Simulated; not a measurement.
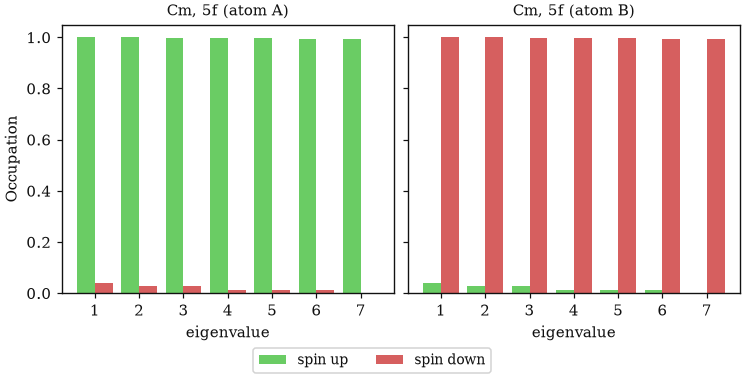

Eigenvalues of the local occupation matrix of the f shell, one panel for each unlike atom (Löwdin-orthogonalised atomic projectors).

System: NaCmO₂, space group R-3m, 8 atoms in the cell, NaFeO2 type.

Space group R-3m:H (No. 166). a = 3.564 Å, b = 3.564 Å, c = 16.987 Å, α = 90.00°, β = 90.00°, γ = 120.00°
| atom | site | symmetry | x | y | z |
| --- | --- | --- | --- | --- | --- |
| Na | 3b | -3m | 0.6667 | 0.3333 | 0.8333 |
| Cm | 3a | -3m | 0.0000 | 0.0000 | 0.0000 |
| O | 6c | 3m | 0.3333 | 0.6667 | 0.9274 |

Computed with an electronic-structure code: DFT PBE+U, scalar-relativistic, plane waves, PAW, Ueff = 4 eV on Cm f, spin-polarised, 5×5×3 k mesh, 420 eV cutoff.

### What configuration do these occupations show?

Counting eigenvalues over 0.6 as filled, Cm (atom A) has 7 filled f states (f⁷), 7 up and 0 down; the eigenvalues sum to 7.1; Cm (atom B) has 7 filled f states (f⁷), 0 up and 7 down; the eigenvalues sum to 7.1. The small eigenvalues come from mixing with neighbours' orbitals.

The run may have settled in a state above the lowest, so this need not be the ground state. The structure was built from a prototype or by substitution, so it need not be a known phase. The k mesh is coarse for this system. Spin-orbit coupling is left out, which matters for Cm.

Time and hardware: the PBE+U single point behind this (8 atoms in its input) took 59 s of wall time on 2 threads (processor not recorded). The program was a development build.
